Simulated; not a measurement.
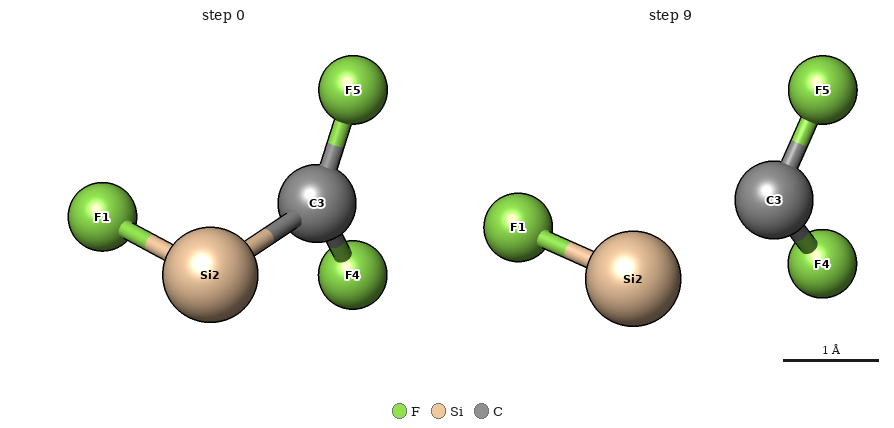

The structure of SiCF3 (charge +1) before (left) and after (right) a relaxation, at one scale.

A ball-and-stick model, seen at a tilt.



All numbers below come from RKS PBE-D4/def2-SVP.

The input:
```yaml
crystal:
  periodic: [false, false, false]
  atoms:
    - {symbol: F, position_ang: [-1.146285, -0.414154, 1.237910]}
    - {symbol: Si, position_ang: [0.316048, -1.117793, 0.881165]}
    - {symbol: C, position_ang: [0.265277, 0.237985, -0.427553]}
    - {symbol: F, position_ang: [-0.223580, -0.058995, -1.555401]}
    - {symbol: F, position_ang: [0.788540, 1.352957, -0.136121]}
basis:
  gaussian: {orbitals: def2-SVP}
total_charge: 1
hamiltonian: {xc: pbe, dispersion: d4}
relax: {f_tol: 0.03, max_steps: 250}
```

Launched with:
```bash
dft run in.yaml --threads 2 --pin off --events-out ev --progress --plain --max-ram 4352MiB
```

### What changed between the two?

After 9 geometry steps the energy has fallen by 0.669 eV. Largest force component: 1.8 eV/Å at the start, 0.0094 eV/Å at the end. The atom that moves furthest after the best rigid fit is F1 (0.40 Å). Largest moves by element: F 0.40 Å, Si 0.27 Å, C 0.13 Å. Among the contacts that change: Si2–C3 1.885 → 2.237 Å, F1–Si2 1.662 → 1.619 Å, C3–F4 1.265 → 1.270 Å, C3–F5 1.266 → 1.270 Å. Bond angles that change, for instance: F4–C3–F5 124.9° → 112.1°. Cost: 10 s on 2 threads of Intel Xeon Platinum 8259CL @ 2.50GHz, on a shared host.
